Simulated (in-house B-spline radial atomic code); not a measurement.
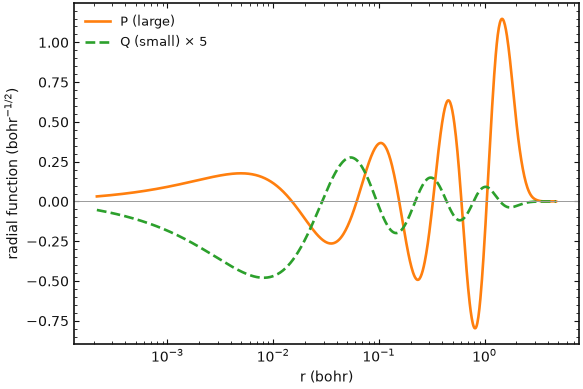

The Np³⁶⁺ ion; electrons: [Kr] 4d10 4f10 7s1 (4f5/2: 4, 4f7/2: 6). Theory: Dirac-Hartree-Fock, average of configuration, Fermi nucleus, basis-set limit (computed with an in-house B-spline radial code).

The plot shows the large and small radial components of one occupied spinor.

Q: Which spinor (n, l, j) is it?

Answer: It is 7s1/2. The spinor has κ = −1: the large component has l = 0 and 6 radial nodes (r = 0.0151, 0.0617, 0.156, 0.325, 0.605 and 1.05 bohr), the small one has l = 1. The small component carries 0.064 % of the norm; ⟨r⟩ = 1.36 bohr and the eigenvalue is −560.2 eV. The nodes of P give n − l − 1 and its extent picks the shell; Q has as many nodes as P for κ < 0 and one more for κ > 0.

Time and hardware: the calculation behind this took 0.91 s (wall time) on one thread (processor not recorded).
